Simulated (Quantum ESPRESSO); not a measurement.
# MoSeS and WSeS side by side

MoSeS and WSeS in single layers of one structure, both computed with PBE in Quantum ESPRESSO. They differ in one element alone, Mo and W, which stand in one column of the periodic table. Each panel has its zero at its own valence-band top.

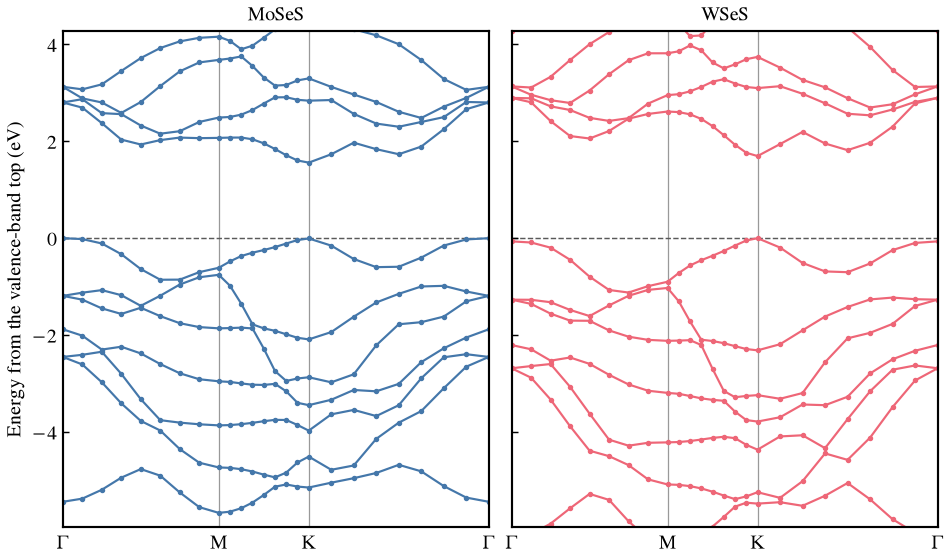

| compound | a (Å) | gap on the path (eV) | kind | valence top | conduction bottom |
| --- | --- | --- | --- | --- | --- |
| MoSeS | 3.25 | 1.56 | nearly direct | Γ | K |
| WSeS | 3.25 | 1.70 | direct | K | K |

From MoSeS to WSeS the gap rises, from 1.56 to 1.70 eV. MoSeS is nearly direct and WSeS is direct. Spin–orbit coupling is left out, which matters most for the heaviest of them.

Measured cost of this study's runs, whether or not they are used above (Quantum ESPRESSO's pw.x, PBE, 3 atoms, cutoff 104 Ry), on shared hosts:

| run | formula | k-mesh | hardware | wall time |
| --- | --- | --- | --- | --- |
| SCF | MoSeS | 12×12×1 | 8 MPI ranks of Arm Neoverse V2 | 31 s |
| bands at fixed density | MoSeS | – | 8 MPI ranks of Arm Neoverse V2 | 12 s |
| SCF | WSeS | 12×12×1 | 4 MPI ranks of Arm Neoverse V1 | 51 s |
| bands at fixed density | WSeS | – | 4 MPI ranks of Arm Neoverse V1 | 19 s |

Each time is that of one step. Some steps read the files of earlier runs, which need not all be listed here.

[This study's Quantum ESPRESSO runs used version 7.5.]
